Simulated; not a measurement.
# HfSi: crystal structure

HfSi (space group P6₃/mmc, No. 194), with a = 4.595 Å and c = 5.247 Å. This is the relaxed structure, by PBE.

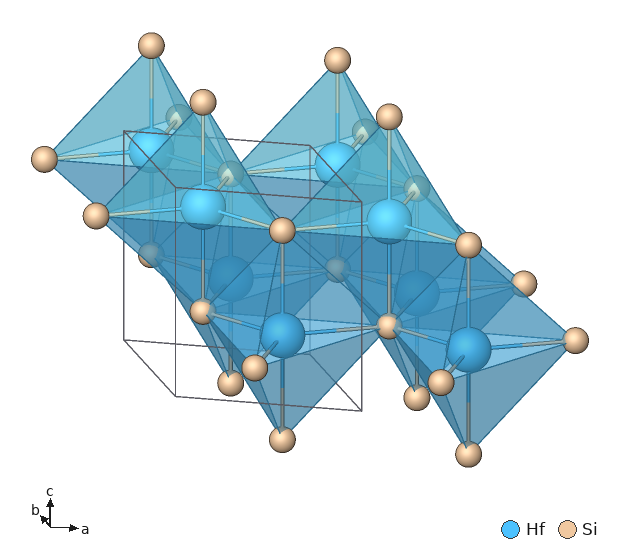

The Hf atoms sit inside the shaded polyhedra. The frame is the conventional cell. Atoms beyond the cell are drawn where they complete the neighbours of those inside.

Around each Hf lie five Si, at the corners of a trigonal bipyramid, 2.62–2.65 Å away. The HfSi₅ trigonal bipyramids share edges and corners with one another. Each Si is bound to five Hf. The bonds link all atoms into one three-dimensional net.

The conventional cell holds 2 formula units in 95.9 Å³, which makes a density of 7.15 g/cm³. The structure was constructed for the calculation and doesn't come from an experiment.

Run time: 37 s on 2 threads of Intel Xeon Platinum 8581C at 2.10GHz (Emerald Rapids), shared host (cell relaxation, PBE, HfSi, 4 atoms, k-mesh 12×12×8, cutoff 420 eV).
